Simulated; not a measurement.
## RbCl₂: single-point calculation

- system: RbCl₂ (I4/mcm, 6 atoms in the cell)
- method: DFT PBE, scalar-relativistic, plane waves, PAW, no spin polarisation

The structure was made by swapping elements on the sites of another compound; it need not be a known phase. It belongs to a series of runs on one base structure; here: Cr2B type (I4/mcm, No. 140). Figures and captions count atoms from 1; the log counts them from 0 in places.

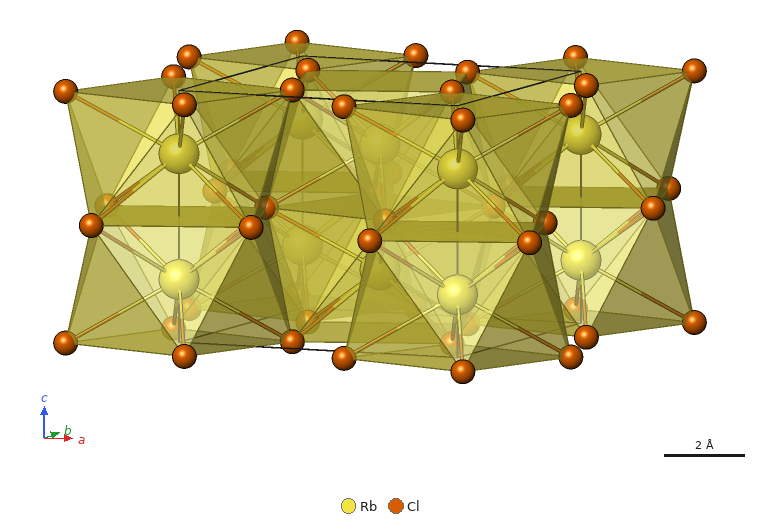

Figure 1. The structure as given in the input (polyhedral view of the cell 2 times as large as that of the calculation, set on its symmetry axes, seen slightly off an axis; polyhedra are completed across the faces of the cell).

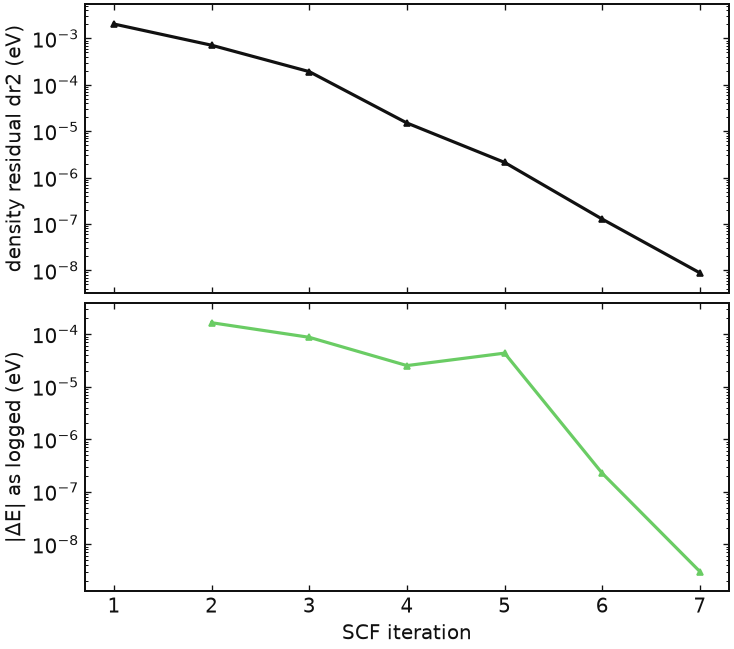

Figure 2. Convergence of the self-consistent field: density residual dr2 and size of the energy change against the SCF iteration. The residual falls at every step.

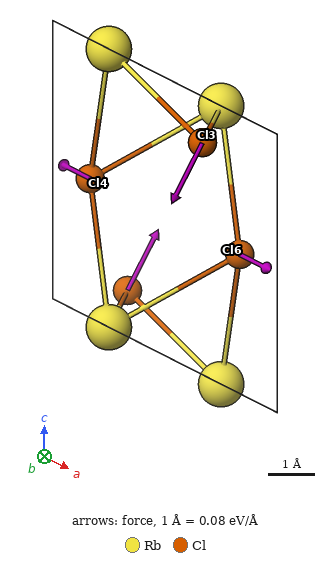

Figure 3. Forces on the atoms as pink arrows (ball-and-stick view of the cell of the calculation, along the b axis; atoms are numbered from 1 in the order of the input). The largest act on all 4 Cl atoms (0.12 eV/Å). The geometry is not a stationary point of this energy.

These pictures come from the run below.

Input
```yaml
crystal:
  lattice:
    - [-3.837960235, 3.837960235, 3.1947225408]
    - [3.837960235, -3.837960235, 3.1947225408]
    - [3.837960235, 3.837960235, -3.1947225408]
  atoms:
    - { symbol: Rb, position: [0.25, 0.25, 0.0] }
    - { symbol: Rb, position: [0.75, 0.75, 0.0] }
    - { symbol: Cl, position: [0.667, 0.167, 0.834] }
    - { symbol: Cl, position: [0.167, 0.333, 0.5] }
    - { symbol: Cl, position: [0.333, 0.833, 0.166] }
    - { symbol: Cl, position: [0.833, 0.667, 0.5] }
basis:
  ecutwfc: 420
kpoints:
  mp_grid: { grid: [4, 4, 4] }
hamiltonian:
  xc: pbe
scf:
  occupations: { method: gaussian, width: 0.1 }
  lower_state_search: "off"
output:
  forces: true
  stress: true
  eigenvalues: true
```

Run as:
```bash
dft run input.yaml --threads 1 --pin off --max-ram 2560MiB --backend cpu --events-out ev --progress --plain --runs-dir out
```

The program's output
```
Engine: dft, x86_64-unknown-linux-gnu
Pseudopotentials: kind: paw
Pseudopotential: Rb, paw, valence charge 9, recommended cutoff 420 eV (normal), Rb.paw
Pseudopotential: Cl, paw, valence charge 7, recommended cutoff 420 eV (normal), Cl.paw
Functional definition: PBE
  parameter kappa = 0.804
  parameter beta = 0.06672455060314922
  exchange = pbe_x(kappa = kappa, mu = beta*pi^2/3)
  correlation = pbe_c(beta = beta)
Crystal: 6 atoms, lattice volume = 188.232 Å³
Basis set: ecut = 420 eV, 3695 PW (Γ), exchange–correlation on 90×90×90 points (8 copies of the dense FFT grid, shifted against one another)
Bands: 29, of which v1, the nominal top of the filled ones, is band 23 counted from 1 (22 counted from 0)
Symmetry: 16 space group operations
Space group: I4/mcm (ITA 140), of the structure as read, at distance tolerance 5.7e-5 Å
k-points: 13 of 64
Non-local potential: Rb, projectors of the file, l = 0: 3, l = 1: 2, l = 2: 2
Non-local potential: Cl, projectors of the file, l = 0: 2, l = 1: 2, l = 2: 2
PAW form: soft (Blöchl's): semilocal exchange-correlation on the pseudo side does not see the compensation charge
PAW one-centre angular grid: Rb, 110 points (default); XC on 64 Gauss nodes
PAW one-centre angular grid: Cl, 110 points (default); XC on 64 Gauss nodes
Initial density: superposition of atomic densities (neutral atoms: chi_scale 0, normalization atom), corrected by the library's trained network
Initial wavefunctions: pseudopotential atomic-orbital guess
Functional: x = pbe(κ = 0.804, μ = 0.2195149727645171), c = pbe(β = 0.06672455060314922)
SCF iter   1: F=—  HF=-10857.658888 eV  |F-HF|=—  |Δ(HF+E_count)|=         —  Δρ=1.04e-3  dr2=2.04e-3  ethr=1.77e-3  ⟨swp⟩=9.8  Hψ=2199  notcnv=0  defer=6
preconditioner: auto → LDOS  [metal: Δε(μ)=0.019 eV  Ē_g=11.872 eV  σ=0.100 eV  W_gap=0.11  n_scr=34 (ndim 8)  ℏωp=17.5 eV  f_vac=0.024  D(μ)=19.87/eV (n_scr^D=272)  β→1.0]
SCF iter   2: F=—  HF=-10857.658723 eV  |F-HF|=—  |Δ(HF+E_count)|=   1.65e-4  Δρ=7.72e-4  dr2=7.12e-4  ethr=4.44e-6  ⟨swp⟩=2.4  Hψ=790  notcnv=0  defer=8
SCF iter   3: F=—  HF=-10857.658636 eV  |F-HF|=—  |Δ(HF+E_count)|=   8.70e-5  Δρ=4.03e-4  dr2=1.92e-4  ethr=1.55e-6  ⟨swp⟩=2.6  Hψ=681  notcnv=0  defer=8
SCF iter   4: F=—  HF=-10857.658611 eV  |F-HF|=—  |Δ(HF+E_count)|=   2.52e-5  Δρ=8.23e-5  dr2=1.50e-5  ethr=4.18e-7  ⟨swp⟩=1.0  Hψ=364  notcnv=0  defer=8
SCF iter   5: F=—  HF=-10857.658567 eV  |F-HF|=—  |Δ(HF+E_count)|=   4.35e-5  Δρ=3.04e-5  dr2=2.12e-6  ethr=3.26e-8  ⟨swp⟩=2.4  Hψ=674  notcnv=0  defer=8
SCF iter   6: F=—  HF=-10857.658567 eV  |F-HF|=—  |Δ(HF+E_count)|=   2.24e-7  Δρ=7.46e-6  dr2=1.27e-7  ethr=4.60e-9  ⟨swp⟩=2.1  Hψ=532  notcnv=0  defer=8
SCF iter   7: F=-10857.658567 eV  HF=-10857.658567 eV  |F-HF|=1.55e-9  |Δ(HF+E_count)|=   3.01e-9  Δρ=2.11e-6  dr2=8.81e-9  ethr=2.17e-10  ⟨swp⟩=11.1  Hψ=1881  notcnv=0
SCF 1 converged in 7 iterations: F = -10857.658567 eV  dr2 = 8.81e-9
  greatest PAW one-centre occupation: 0.973 electrons in one spin orbital (limit 2), on the Rb atom at site 1 (counted from 0), in its partial waves of l = 0
SCF converged after 7 iterations
Free energy (F): -10857.658567 eV
Harris-Foulkes:  -10857.658567 eV  (|F-HF|=1.55e-9)
Internal energy: -10857.559289 eV  (E = F + TS)
E sigma→0 (E₀):  -10857.608928 eV
Entropy (-TS):   -0.099279 eV (-16.546 meV/atom)
Fermi energy:    0.957436 eV
--- Per-component energies (eV) ---
  E_band       = -268.893847
  E_kinetic    = 1027.365935
  E_local      = -2080.164402  (includes V_loc(G=0)·N_el)
  E_nonlocal   = 460.895659
  E_hartree    = 571.232577
  E_xc         = -687.572506
  E_vxc        = -758.850639  (∫ρ·V_xc dr)
  E_paw        = -7872.422690  (= ΣΔE_a)
  E_vpaw       = -60.606638  (= ΣTr[D̂ρ^β])
  E_aug_tail   = 0.000362  (compensation charges beyond the density's cutoff)
  E_ewald      = -2276.894223
  E_smearing   = -0.099279  (= −TS)
  E_closure    = 0.000000  (closes the sum)
  Σ components = -10857.658567   (vs F -10857.658567, Δ=0.00e0)
--- Forces (eV/Å), atoms counted from 1 ---
  atom   1  Rb    -0.00000000    -0.00000000     0.00000000
  atom   2  Rb    -0.00000000     0.00000000     0.00000000
  atom   3  Cl    -0.08617264    -0.08617264     0.00000000
  atom   4  Cl     0.08617264    -0.08617264    -0.00000000
  atom   5  Cl     0.08617264     0.08617264     0.00000000
  atom   6  Cl    -0.08617264     0.08617264    -0.00000000
  max |Σ_I F_I| component: 2.78e-17 eV/Å
--- Stress (GPa, compression-positive) ---
        0.146991      -0.000000       0.000000
       -0.000000       0.146991       0.000000
        0.000000      -0.000000       4.181944
  P = ⅓ Tr σ = 1.4920 GPa (14.920 kbar)
--- Band table (eV; the first three rows and the last of 13) ---
  k-point 0: bands = ["-23.3993", "-23.1154", "-11.8038", "-11.5705", "-11.4529", "-11.4529", "-8.6481", "-7.5181", "-7.5181", "-7.1892", "-7.1892", "-6.5537", "-0.2558", "0.0681", "0.0681", "0.0788", "0.0788", "0.1717", "0.3690", "0.3987", "0.4089", "1.0255", "1.0255", "1.1197", "7.0966", "8.1652", "8.6984", "8.6984", "9.3805"]
  k-point 1: bands = ["-23.3985", "-23.1157", "-11.7998", "-11.5983", "-11.4775", "-11.4686", "-8.5989", "-7.5314", "-7.4032", "-7.1923", "-7.1607", "-6.5518", "-0.2271", "-0.0768", "-0.0608", "-0.0366", "0.0653", "0.2923", "0.3419", "0.3992", "0.6066", "0.7609", "0.9923", "1.0623", "7.5426", "8.2717", "8.7362", "9.0664", "9.7620"]
  k-point 2: bands = ["-23.3976", "-23.1160", "-11.8038", "-11.6086", "-11.5099", "-11.4839", "-8.5480", "-7.5466", "-7.2876", "-7.1955", "-7.1316", "-6.5500", "-0.1956", "-0.1846", "-0.1080", "-0.0910", "0.1291", "0.1356", "0.2453", "0.4273", "0.6346", "0.8796", "0.8857", "0.9433", "7.8653", "8.3108", "9.2513", "9.5668", "9.7494"]
  k-point 12: bands = ["-23.3958", "-23.1167", "-11.6999", "-11.6999", "-11.6186", "-11.5136", "-8.4540", "-7.3117", "-7.3117", "-7.1365", "-7.1365", "-6.5463", "-0.6645", "-0.4874", "-0.3300", "-0.0219", "-0.0219", "0.1290", "0.4624", "0.6690", "0.7805", "0.7805", "0.9011", "0.9011", "8.3075", "9.1303", "9.1303", "9.2111", "10.0922"]
```

Summary

```tsv
quantity	value
outcome	converged
space group (tolerance 0.01 Å)	I4/mcm (140)
electrons treated	46
free energy	−10857.6586 eV
Fermi energy	0.957 eV
gap on the k-point mesh	none (metallic)
pressure	1.49 GPa
largest force (length of the vector)	0.122 eV/Å
hardware	1 thread of Intel Xeon @ 2.50GHz (Skylake/Cascade Lake), 192 GiB of memory available, shared host
wall time	5.9 s
peak memory	0.48 GiB
```
